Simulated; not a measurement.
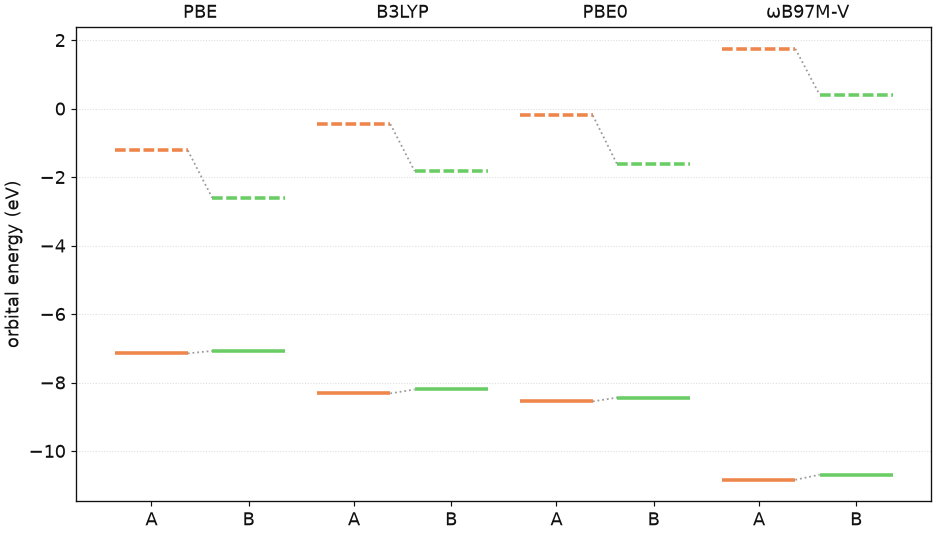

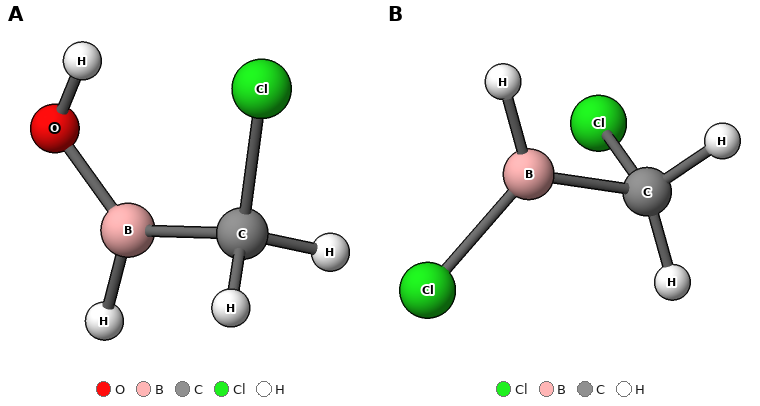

One change: A, CH₄BClO (SMILES OBCCl), becomes B, CH₃BCl₂ (SMILES ClBCCl). OH on B is replaced by Cl. HOMO (solid) and LUMO (dashed) computed in def2-TZVPP at PBE0-D4/def2-TZVP geometries, both minima by their frequencies, gas phase. Empty levels above zero depend strongly on the basis.

### What does the change do to HOMO and LUMO?

PBE: the HOMO rises by 0.07 eV, the LUMO falls by 1.38 eV, and the separation goes from 5.93 to 4.48 eV. B3LYP: the HOMO rises by 0.12 eV, the LUMO falls by 1.38 eV, and the separation goes from 7.87 to 6.38 eV. PBE0: the HOMO rises by 0.11 eV, the LUMO falls by 1.43 eV, and the separation goes from 8.35 to 6.81 eV. ωB97M-V: the HOMO rises by 0.15 eV, the LUMO falls by 1.35 eV, and the separation goes from 12.59 to 11.09 eV.

### Do the functionals agree on the effect?

They agree on the direction for both levels; the HOMO shift lies between 0.07 and 0.15 eV and the LUMO shift between −1.43 and −1.35 eV, while the separations themselves differ by up to 6.7 eV between functionals.

Known limits of this run: one conformer of each flexible molecule.
